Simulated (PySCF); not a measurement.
Excited-state calculation, with input and output: C₇H₁₀Si

System: C₇H₁₀Si.
Method: TDDFT mPW1PW91/def2-SVPD, vertical, gas phase, core orbitals frozen in the response (PySCF 2.14.0).

The geometry comes from this level: GFN2-xTB. It belongs to a series of runs on one base structure; here: mPW1PW91/def2-SVPD; 6 states; guess vsap; damp 0.1.

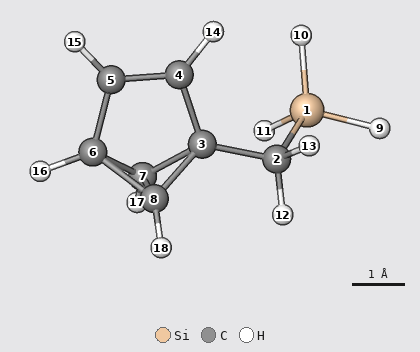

Fig. 1: The input geometry (ball-and-stick view, seen at a tilt; atoms are numbered from 1 in the order of the input). Bond lengths as drawn: C–C 1.33 to 1.52 Å, C–H 1.07 to 1.09 Å, C–Si 1.91 Å and H–Si 1.46 to 1.47 Å.

Input file
```
{"job": {"kind": "uv", "xc": "mPW1PW91", "basis": "def2-SVPD", "nstates": 6, "ntriplets": 5, "tda": false, "scf": {"guess": "vsap", "damp": 0.1}}, "charge": 0, "multiplicity": 1}
Si     2.573983     0.317901     0.315548
C      1.138254    -0.578129    -0.559834
C     -0.193477    -0.280263     0.065944
C     -0.552481    -0.766921     1.431647
C     -1.781243    -0.318317     1.670014
C     -2.168604     0.442150     0.450280
C     -0.917879     1.035456    -0.166196
C     -1.476947    -0.179527    -0.746525
H      3.821710    -0.028774    -0.369732
H      2.649147    -0.103544     1.714072
H      2.353106     1.763028     0.244569
H      1.111085    -0.279559    -1.609902
H      1.304502    -1.657593    -0.545203
H      0.092040    -1.363855     2.045934
H     -2.406291    -0.445747     2.531876
H     -3.128202     0.928216     0.356655
H     -0.644344     1.997968    -0.546128
H     -1.783119    -0.476175    -1.728486
```

The first line tells a small driver script what to run in PySCF; the rest is the geometry in Å.

Run on 1 CPU thread, shared host.

Run as:
```bash
OMP_NUM_THREADS=1 python <driver script> task.json out
```

Log
```
damping 0.10 in the first 6 cycles
final grid: 144104 points
cycle   1  E = -543.6561957334  dE =  1.621e+01  |g| = 6.495e+00  |ddm| = 3.200e+02
cycle   2  E = -512.2149292025  dE =  3.144e+01  |g| = 1.202e+01  |ddm| = 3.247e+02
cycle   3  E = -399.2029560017  dE =  1.130e+02  |g| = 1.204e+01  |ddm| = 2.700e+02
cycle   4  E = -333.7991667135  dE =  6.540e+01  |g| = 1.601e+01  |ddm| = 5.742e+02
cycle   5  E = -361.8549571335  dE = -2.806e+01  |g| = 1.202e+01  |ddm| = 6.705e+02
cycle   6  E = -306.2826964719  dE =  5.557e+01  |g| = 1.783e+01  |ddm| = 7.323e+02
cycle   7  E = -200.6392237850  dE =  1.056e+02  |g| = 1.362e+01  |ddm| = 1.017e+03
cycle   8  E = -503.9462799624  dE = -3.033e+02  |g| = 1.030e+01  |ddm| = 8.606e+02
cycle   9  E = -542.7816694837  dE = -3.884e+01  |g| = 5.063e+00  |ddm| = 8.482e+01
cycle  10  E = -513.0455527532  dE =  2.974e+01  |g| = 8.484e+00  |ddm| = 5.601e+01
cycle  11  E = -560.9649159939  dE = -4.792e+01  |g| = 1.711e+00  |ddm| = 3.428e+01
cycle  12  E = -560.9498720948  dE =  1.504e-02  |g| = 1.665e+00  |ddm| = 9.316e+00
cycle  13  E = -561.7732563648  dE = -8.234e-01  |g| = 3.551e-01  |ddm| = 5.232e+00
cycle  14  E = -561.7937903362  dE = -2.053e-02  |g| = 2.730e-01  |ddm| = 1.713e+00
cycle  15  E = -561.8066878166  dE = -1.290e-02  |g| = 1.579e-01  |ddm| = 9.454e-01
cycle  16  E = -561.8134578953  dE = -6.770e-03  |g| = 6.154e-02  |ddm| = 4.464e-01
cycle  17  E = -561.8148096338  dE = -1.352e-03  |g| = 2.177e-02  |ddm| = 2.855e-01
cycle  18  E = -561.8149165274  dE = -1.069e-04  |g| = 6.425e-03  |ddm| = 8.768e-02
cycle  19  E = -561.8149261116  dE = -9.584e-06  |g| = 1.734e-03  |ddm| = 2.657e-02
cycle  20  E = -561.8149268414  dE = -7.298e-07  |g| = 5.725e-04  |ddm| = 6.429e-03
cycle  21  E = -561.8149269236  dE = -8.221e-08  |g| = 1.998e-04  |ddm| = 2.348e-03
cycle  22  E = -561.8149269333  dE = -9.681e-09  |g| = 6.242e-05  |ddm| = 7.661e-04
cycle  23  E = -561.8149269342  dE = -9.670e-10  |g| = 2.170e-05  |ddm| = 2.463e-04
converged SCF energy = -561.8149269342

Static polarisability (au): isotropic 97.396, principal 83.572 92.678 115.940

Singlet excitations
state   eV       nm        f      main configurations
  1   5.4427    227.8   0.05577   H->L 0.97
  2   5.9730    207.6   0.02236   H->L+1 0.97
  3   6.1371    202.0   0.00019   H-1->L 0.97
  4   6.3827    194.3   0.00452   H->L+2 0.50, H->L+3 0.44
  5   6.5513    189.3   0.01333   H->L+3 0.51, H->L+2 0.44
  6   6.7243    184.4   0.00373   H->L+5 0.70, H->L+4 0.21

Triplet excitations (Tamm-Dancoff, eV): 3.4941 5.8797 5.9224 6.2523 6.3137
```

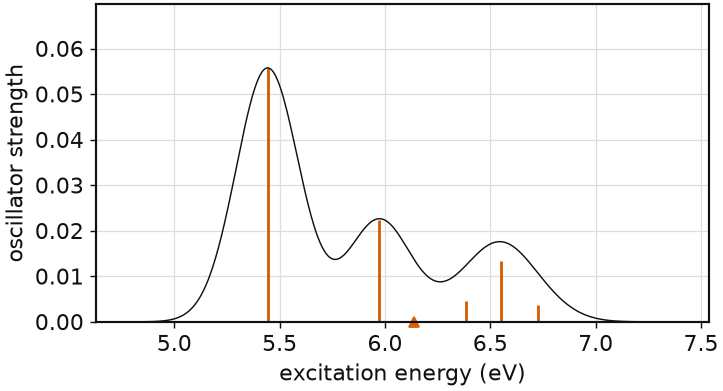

Fig. 2: Computed excitations as sticks (degenerate states added up, dark ones marked on the axis), with a Gaussian envelope of 0.35 eV full width at half maximum, scaled to the tallest. Of the 6 states the lowest lies at 5.44 eV (f = 0.056); the strongest line is at 5.44 eV, or 228 nm (f = 0.056).

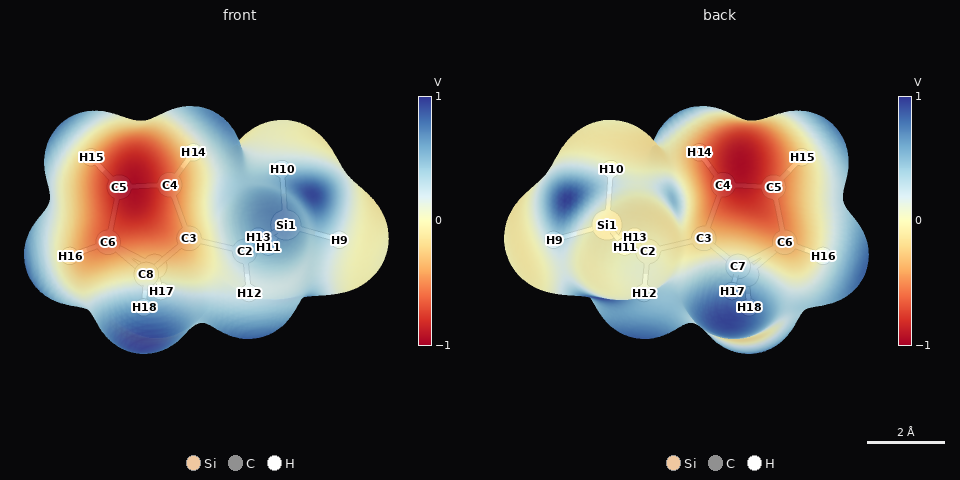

Fig. 3: The electrostatic potential painted on the density surface at 0.002 e/bohr³, seen at a tilt and from behind; the colour scale runs from red (negative) to blue (positive). A positive charge is drawn to the negative regions and a negative charge to the positive ones.

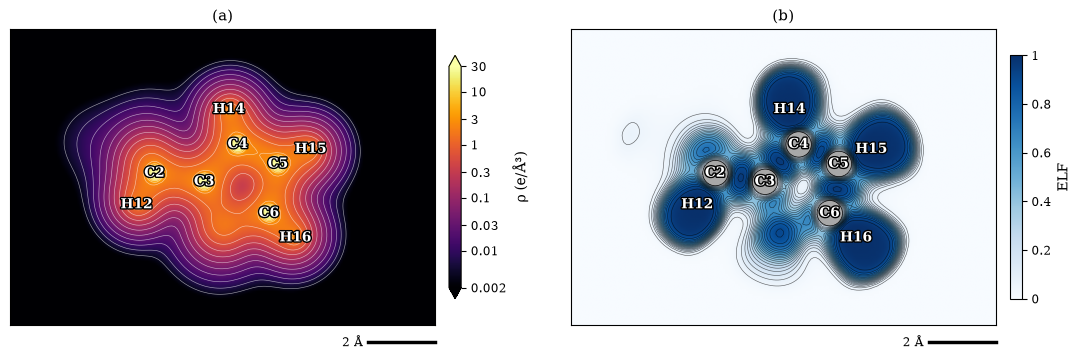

Fig. 4: (a) total electron density; (b) electron localisation function on the plane of atoms C4, C5 and C6. Grey discs, where drawn, cover atomic cores. The plane passes through C and H nuclei.

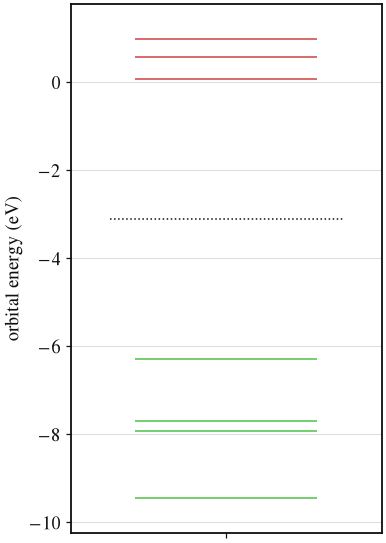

Fig. 5: Orbital energies near the frontier; the dotted line parts filled from empty levels, and levels within 0.02 eV of each other stand side by side. Highest filled −6.30 eV, lowest empty 0.08 eV, 6.38 eV apart.

Summary

- outcome: converged
- total energy: −561.814927 hartree
- HOMO: −6.30 eV
- LUMO: 0.08 eV
- dipole moment: 1.11 D
- mean polarisability: 97.40 a.u.
- lowest singlet excitation: 5.44 eV
- wall time: 86 s
- peak memory: 0.98 GiB

Remarks

Settings chosen away from the usual ones: mPW1PW91/def2-SVPD; 6 states; guess vsap; damp 0.1.

Hardware used: one thread of Arm Neoverse V1. The machine was shared with other jobs.
